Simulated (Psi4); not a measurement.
**Geometry relaxation of GaNH₂F₂ (part 1 of 4)**

GaNH₂F₂, SMILES [NH2][Ga]([F])[F], computed with r2SCAN/def2-SVP, RKS, dispersion D4 (Psi4 1.11).

The geometry comes from this level: PBE0-D4/def2-TZVP.

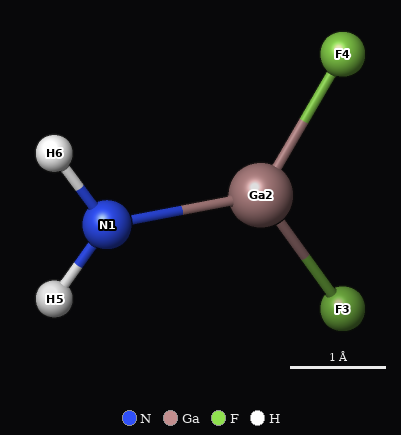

*The starting structure (ball-and-stick view, seen at a tilt; atoms are numbered from 1 in the order of the input). Sticks mark near contacts.*

The input (run.py)
```python
import psi4

psi4.set_memory(1600000000)
psi4.set_num_threads(1)
psi4.core.set_output_file('psi4.out', False)

with open('f2gah2n.xyz') as f:
    atoms = ''.join(f.readlines()[2:])
molecule = psi4.geometry('0 1\n' + atoms + '')

psi4.set_options(dict(basis='def2-SVP', geom_maxiter=60))

E, wfn = psi4.optimize("r2scan-d4", molecule=molecule, return_wfn=True)
print(f'total energy {E:.8f} hartree = {E * 27.211386:.5f} eV')
print(molecule.to_string(dtype='xyz', units='Angstrom'))
```

File f2gah2n.xyz
```
6
F2GaH2N
N     -0.297500     0.963700    -0.172700
Ga     0.284200    -0.715300     0.042000
F      1.685000    -1.101600     0.997700
F     -0.455300    -2.067700    -0.763400
H      0.025100     1.704800     0.425700
H     -1.199500     1.152100    -0.575400
```

Launch command:
```bash
python run.py
```

Output
```
gradient() will perform analytic gradient computation.

   => Loading Basis Set <=

    Name: DEF2-SVP
    Role: ORBITAL
    Keyword: BASIS

   => R2SCAN-D4(BJ,EEQ)ATM: Empirical Dispersion <=

        a1 =       0.515592
        a2 =       5.773429
       alp =      16.000000
        s6 =       1.000000
        s8 =       0.601875
        s9 =       1.000000
        ga =       3.000000
        gc =       2.000000
        wf =       6.000000

         ---------------------------------------------------------
                                   SCF
                              RKS Reference
                        1 Threads,   1525 MiB Core
         ---------------------------------------------------------

  ==> Geometry <==

    Molecular point group: c1
    Full point group: C1

    Geometry (in Angstrom), charge = 0, multiplicity = 1:

       Center              X                  Y                   Z               Mass
    ------------   -----------------  -----------------  -----------------  -----------------
         N           -0.603349540411     1.721299217554    -0.211555984767    14.003074004430
         GA          -0.021649540411     0.042299217554     0.003144015233    68.925573500000
         F            1.379150459589    -0.344000782446     0.958844015233    18.998403162730
         F           -0.761149540411    -1.310100782446    -0.802255984767    18.998403162730
         H           -0.280749540411     2.462399217554     0.386844015233     1.007825032230
         H           -1.505349540411     1.909699217554    -0.614255984767     1.007825032230

  Running in c1 symmetry.

  Rotational constants: A =      0.20229  B =      0.19051  C =      0.09820 [cm^-1]
  Rotational constants: A =   6064.50525  B =   5711.32641  C =   2943.94754 [MHz]
  Nuclear repulsion =  296.371046276479149

  Charge       = 0
  Multiplicity = 1
  Electrons    = 58
  Nalpha       = 29
  Nbeta        = 29

  ==> Algorithm <==

  SCF Algorithm Type is DF.
  DIIS enabled.
  MOM disabled.
  Fractional occupation disabled.
  Guess Type is SAD.
  Energy threshold   = 1.00e-08
  Density threshold  = 1.00e-08
  Integral threshold = 1.00e-12

  ==> Primary Basis <==

  Basis Set: DEF2-SVP
    Blend: DEF2-SVP
    Number of shells: 36
    Number of basis functions: 84
    Number of Cartesian functions: 90
    Spherical Harmonics?: true
    Max angular momentum: 2

  ==> DFT Potential <==

   => LibXC <=

    Version 7.1.2

   => Composite Functional: R2SCAN-D4BJEEQATM <=

    r2SCAN Meta-GGA XC Functional  (0.1021/acs.jpclett.0c02405)

    Deriv               =              1
    GGA                 =           TRUE
    Meta                =           TRUE

    Exchange Hybrid     =          FALSE
    MP2 Hybrid          =          FALSE

   => Exchange Functionals <=

    1.0000   XC_MGGA_X_R2SCAN

   => Correlation Functionals <=

    1.0000   XC_MGGA_C_R2SCAN

   => LibXC Density Thresholds  <==

    XC_MGGA_C_R2SCAN:  1.00E-15
    XC_MGGA_X_R2SCAN:  1.00E-11

   => Molecular Quadrature <=

    Radial Scheme          =       TREUTLER
    Pruning Scheme         =           NONE
    Nuclear Scheme         =       TREUTLER

    Blocking Scheme        =         OCTREE
    BS radius alpha        =              1
    Pruning alpha          =              1
    Radial Points          =             75
    Spherical Points       =            302
    Total Points           =         130682
    Total Blocks           =           1019
    Max Points             =            256
    Max Functions          =             82
    Weights Tolerance      =       1.00E-15

   => Loading Basis Set <=

    Name: (DEF2-SVP AUX)
    Role: JKFIT
    Keyword: DF_BASIS_SCF

  ==> Integral Setup <==

  DFHelper Memory: AOs need 0.031 GiB; user supplied 0.560 GiB.
  SCF_SUBTYPE=INCORE selected. In-core MEM_DF algorithm will be used.
  Using in-core AOs.

  ==> MemDFJK: Density-Fitted J/K Matrices <==

    J tasked:                   Yes
    K tasked:                    No
    wK tasked:                   No
    Memory [MiB]:               573
    Algorithm:                 Core
    Schwarz Cutoff:           1E-12
    Mask sparsity (%):       1.8707
    Fitting Condition:        1E-10

   => Auxiliary Basis Set <=

  Basis Set: (DEF2-SVP AUX)
    Blend: DEF2-UNIVERSAL-JKFIT
    Number of shells: 147
    Number of basis functions: 533
    Number of Cartesian functions: 690
    Spherical Harmonics?: true
    Max angular momentum: 5

  Cached 100.0% of DFT collocation blocks in 0.558 [GiB].

  Minimum eigenvalue in the overlap matrix is 2.1133504565E-02.
  Reciprocal condition number of the overlap matrix is 4.5246648606E-03.
    Using symmetric orthogonalization.

  ==> Pre-Iterations <==

  SCF Guess: Superposition of Atomic Densities via on-the-fly atomic UHF (no occupation information).

   -------------------------
    Irrep   Nso     Nmo
   -------------------------
     A         84      84
   -------------------------
    Total      84      84
   -------------------------

  ==> Iterations <==

                           Total Energy        Delta E     RMS |[F,P]|

   @DF-RKS iter SAD: -2176.57893122607629   -2.17658e+03   0.00000e+00
   @DF-RKS iter   1: -2178.27962907925576   -1.70070e+00   3.07172e-02 DIIS/ADIIS
   @DF-RKS iter   2: -2138.07467026696304    4.02050e+01   1.12750e-01 ADIIS
   @DF-RKS iter   3: -2177.84485168789843   -3.97702e+01   4.00604e-02 DIIS/ADIIS
   @DF-RKS iter   4: -2179.98049812168938   -2.13565e+00   4.60247e-03 DIIS/ADIIS
   @DF-RKS iter   5: -2179.93474293494910    4.57552e-02   5.41105e-03 DIIS/ADIIS
   @DF-RKS iter   6: -2180.03056248484063   -9.58195e-02   2.50162e-04 DIIS/ADIIS
   @DF-RKS iter   7: -2180.03075578615017   -1.93301e-04   5.75480e-05 DIIS
   @DF-RKS iter   8: -2180.03076377412617   -7.98798e-06   7.90067e-06 DIIS
   @DF-RKS iter   9: -2180.03076397794757   -2.03821e-07   1.17068e-06 DIIS
   @DF-RKS iter  10: -2180.03076397888071   -9.33142e-10   9.67279e-07 DIIS
   @DF-RKS iter  11: -2180.03076398131316   -2.43244e-09   1.26906e-07 DIIS
   @DF-RKS iter  12: -2180.03076398134453   -3.13776e-11   7.19963e-08 DIIS
   @DF-RKS iter  13: -2180.03076398135954   -1.50067e-11   6.28118e-09 DIIS
  Energy and wave function converged.

  ==> Post-Iterations <==

   Electrons on quadrature grid:
      Ntotal   =   58.0000298474 ; deviation = 2.985e-05

    Orbital Energies [Eh]
    ---------------------

    Doubly Occupied:

       1A   -371.970143     2A    -45.743276     3A    -40.480275
       4A    -40.475246     5A    -40.474594     6A    -24.454616
       7A    -24.454605     8A    -14.183547     9A     -5.475130
      10A     -3.748519    11A     -3.738930    12A     -3.736593
      13A     -1.075661    14A     -1.070691    15A     -0.835716
      16A     -0.788486    17A     -0.786869    18A     -0.785336
      19A     -0.776563    20A     -0.764354    21A     -0.474639
      22A     -0.455492    23A     -0.389180    24A     -0.376305
      25A     -0.356059    26A     -0.336994    27A     -0.334005
      28A     -0.331979    29A     -0.255574

    Virtual:

      30A     -0.056592    31A     -0.010890    32A      0.069923
      33A      0.078441    34A      0.131274    35A      0.163940
      36A      0.169598    37A      0.259164    38A      0.335310
      39A      0.355702    40A      0.407371    41A      0.419510
      42A      0.455688    43A      0.552994    44A      0.563758
      45A      0.719256    46A      0.784464    47A      0.786239
      48A      0.879407    49A      0.887291    50A      0.987631
      51A      1.212479    52A      1.256753    53A      1.276108
      54A      1.284706    55A      1.287548    56A      1.368125
      57A      1.423865    58A      1.611279    59A      1.710116
      60A      1.752368    61A      1.755791    62A      1.794974
      63A      2.002407    64A      2.002680    65A      2.023953
      66A      2.025084    67A      2.109259    68A      2.191387
      69A      2.206038    70A      2.595556    71A      2.609742
      72A      2.829771    73A      3.090154    74A      3.092079
      75A      3.097522    76A      3.116085    77A      3.141761
      78A      3.144727    79A      3.154499    80A      3.167093
      81A      3.258504    82A      3.358365    83A      3.437296
      84A      3.610302

    Final Occupation by Irrep:
              A
    DOCC [    29 ]
    NA   [    29 ]
    NB   [    29 ]

  @DF-RKS Final Energy: -2180.03076398135954

   => Energetics <=

    Nuclear Repulsion Energy =            296.3710462764791487
    One-Electron Energy =               -3629.6397878328034494
    Two-Electron Energy =                1256.9073320740153576
    DFT Exchange-Correlation Energy =    -103.6686005783745657
    Empirical Dispersion Energy =          -0.0007539206764998
    VV10 Nonlocal Energy =                  0.0000000000000000
    Total Energy =                      -2180.0307639813595415

Computation Completed

Properties will be evaluated at   0.000000,   0.000000,   0.000000 [a0]

Properties computed using the SCF density matrix

 Multipole Moments:

 ------------------------------------------------------------------------------------
     Multipole            Electronic (a.u.)      Nuclear  (a.u.)        Total (a.u.)
 ------------------------------------------------------------------------------------

 L = 1.  Multiply by 2.5417464519 to convert [e a0] to [Debye]
 Dipole X            :          1.5269788           -2.1139862           -0.5870074
 Dipole Y            :         -4.1830984            5.3773189            1.1942205
 Dipole Z            :          0.4399692           -0.3808689            0.0591003
 Magnitude           :                                                    1.3320035

 ------------------------------------------------------------------------------------

	total time  =         10 seconds =       0.17 minutes

         ------------------------------------------------------------
                                   SCF GRAD
         ------------------------------------------------------------

  ==> Geometry <==

    Molecular point group: c1
    Full point group: C1

    Geometry (in Angstrom), charge = 0, multiplicity = 1:

       Center              X                  Y                   Z               Mass
    ------------   -----------------  -----------------  -----------------  -----------------
         N           -0.603349540411     1.721299217554    -0.211555984767    14.003074004430
         GA          -0.021649540411     0.042299217554     0.003144015233    68.925573500000
         F            1.379150459589    -0.344000782446     0.958844015233    18.998403162730
         F           -0.761149540411    -1.310100782446    -0.802255984767    18.998403162730
         H           -0.280749540411     2.462399217554     0.386844015233     1.007825032230
         H           -1.505349540411     1.909699217554    -0.614255984767     1.007825032230

  Nuclear repulsion =  296.371046276479206

  ==> Basis Set <==

  Basis Set: DEF2-SVP
    Blend: DEF2-SVP
    Number of shells: 36
    Number of basis functions: 84
    Number of Cartesian functions: 90
    Spherical Harmonics?: true
    Max angular momentum: 2

  ==> DFJKGrad: Density-Fitted SCF Gradients <==

    Gradient:                    1
    J tasked:                  Yes
    K tasked:                   No
    wK tasked:                  No
    Integrals threads:           1
    Memory [MiB]:             1144
    Schwarz Cutoff:          1E-12
    Fitting Condition:       1E-10

   => Auxiliary Basis Set <=

  Basis Set: (DEF2-SVP AUX)
    Blend: DEF2-UNIVERSAL-JKFIT
    Number of shells: 147
    Number of basis functions: 533
    Number of Cartesian functions: 690
    Spherical Harmonics?: true
    Max angular momentum: 5

   => Molecular Quadrature <=

    Radial Scheme          =       TREUTLER
    Pruning Scheme         =           NONE
    Nuclear Scheme         =       TREUTLER

    Blocking Scheme        =         OCTREE
    BS radius alpha        =              1
    Pruning alpha          =              1
    Radial Points          =             75
    Spherical Points       =            302
    Total Points           =         130682
    Total Blocks           =           1019
    Max Points             =            256
    Max Functions          =             82
    Weights Tolerance      =       1.00E-15

  -Total Gradient:
     Atom            X                  Y                   Z
    ------   -----------------  -----------------  -----------------
       1       -0.004719982084     0.008267593996     0.001134474337
       2        0.000751875208    -0.001626227396    -0.000095801812
       3       -0.001426213744     0.000078540164    -0.000790582552
       4        0.000785723382     0.001106342748     0.001000548873
       5       -0.002292507091    -0.005623125886    -0.004316533967
       6        0.006668852416    -0.001627105122     0.003049517643

	total time  =          1 seconds =       0.02 minutes

    			-----------------------------------------

    			 OPTKING 3.0: for geometry optimizations

    			        with contributions from

    			-----------------------------------------

	                            ===> Fragment 1 <==

	 Z (Atomic Numbers)          Masses                          Geom
	       7.000000            14.003074         -1.14016539  3.25278410 -0.39978287
	      31.000000            68.925573         -0.04091170  0.07993394  0.00594133
	       9.000000            18.998403          2.60621665 -0.65006727  1.81195259
	       9.000000            18.998403         -1.43836417 -2.47573168 -1.51604409
	       1.000000             1.007825         -0.53053974  4.65326013  0.73102924
	       1.000000             1.007825         -2.84469835  3.60880850 -1.16077558

	 - Coordinate -           - BOHR/RAD -       - ANG/DEG -
	 R(1,2)           =         3.382299           1.789836
	 R(1,5)           =         1.900451           1.005675
	 R(1,6)           =         1.900341           1.005617
	 R(2,3)           =         3.286619           1.739204
	 R(2,4)           =         3.286448           1.739113
	 B(1,2,3)         =         2.136535         122.414436
	 B(1,2,4)         =         2.136173         122.393687
	 B(2,1,5)         =         2.112567         121.041188
	 B(2,1,6)         =         2.112150         121.017273
	 B(3,2,4)         =         2.008916         115.102421
	 B(5,1,6)         =         1.969197         112.826659
	 D(3,2,1,5)       =        -0.264944         -15.180171
	 D(3,2,1,6)       =        -2.933520        -168.078316
	 D(4,2,1,5)       =         2.939630         168.428410
	 D(4,2,1,6)       =         0.271054          15.530265

	        --- Internal Coordinate Step in ANG or DEG, aJ/ANG or AJ/DEG ---
	-------------------------------------------------------------------------------
	           Coordinate      Previous         Force          Change          New
	           ----------      --------        ------          ------        ------
	               R(1,2)       1.78984       -0.00633       -0.00151       1.78833
	               R(1,5)       1.00568        0.06178        0.00849       1.01417
	               R(1,6)       1.00562        0.06227        0.00856       1.01417
	               R(2,3)       1.73920        0.01275        0.00259       1.74180
	               R(2,4)       1.73911        0.01319        0.00268       1.74179
	             B(1,2,3)     122.41444       -0.00003       -0.11004     122.30440
	             B(1,2,4)     122.39369       -0.00003       -0.10600     122.28769
	             B(2,1,5)     121.04119        0.00002        0.13106     121.17225
	             B(2,1,6)     121.01727        0.00002        0.14578     121.16305
	             B(3,2,4)     115.10242        0.00006        0.15730     115.25972
	             B(5,1,6)     112.82666       -0.00003       -0.07525     112.75141
	           D(3,2,1,5)     -15.18017       -0.00001       -0.32109     -15.50126
	           D(3,2,1,6)    -168.07832       -0.00003       -0.81106    -168.88937
	           D(4,2,1,5)     168.42841        0.00002        0.70631     169.13472
	           D(4,2,1,6)      15.53026        0.00000        0.21634      15.74661
	-------------------------------------------------------------------------------

	                                 ==> Convergence Check <==

	Measures of convergence in internal coordinates in au.

	Criteria marked as inactive (o), active & met (*), and active & unmet ( ).

	----------------------------------------------------------------------------------------------~
	   Step    Total Energy     Delta E     Max Force     RMS Force      Max Disp      RMS Disp   ~
	----------------------------------------------------------------------------------------------~
	  Convergence Criteria     1.00e-06 *    3.00e-04 *             o    1.20e-03 *             o~
	----------------------------------------------------------------------------------------------~
	     1   -2180.03076398   -2.18e+03      7.56e-03      2.83e-03 o    1.62e-02      8.18e-03 o  ~
	----------------------------------------------------------------------------------------------

Next Geometry in Ang
	Fragment 1 (Ang)

	    N  -0.6034113238   1.7177957207  -0.2094635431
	   Ga  -0.0254687772   0.0396302673   0.0093006462
	    F   1.3839983961  -0.3431968873   0.9583522972
	    F  -0.7617892477  -1.3117775133  -0.8064056472
	    H  -0.2762958478   2.4679424828   0.3895442970
	    H  -1.5101304420   1.9112012352  -0.6205639587

    Structure for next step:
    Molecular point group: c1
    Full point group: C1

    Geometry (in Angstrom), charge = 0, multiplicity = 1:
```

Cost: the Psi4 run behind this (6 atoms in its input) took 35 s of wall time on one thread of Intel Xeon Platinum 8375C (Ice Lake). The host was shared, so the time is rough.
